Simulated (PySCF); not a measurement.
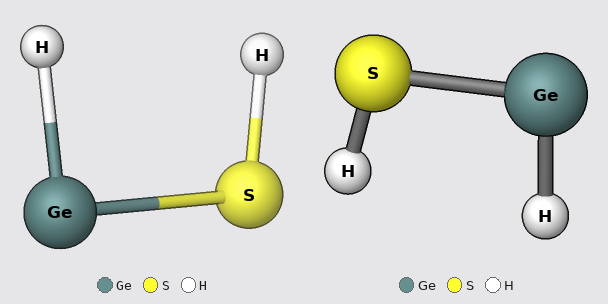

The same structure drawn twice, from different directions.

The geometry was computed by an optimisation with PBE0-D4/def2-TZVP. No frequency run is at hand to confirm it as a minimum.

**Which formula does it have?**

GeH₂S, 4 atoms: 1 germanium, 2 hydrogen and 1 sulfur.

**Count the bonded pairs by element.**

1 Ge–S, 1 Ge–H, 1 S–H. Sticks follow a distance rule.

Run time: the PBE0-D4/def2-TZVP relaxation behind this (4 atoms in its input) needed 8.8 s on 4 threads of Arm Neoverse N1. The host was shared with other jobs, which can slow a run.
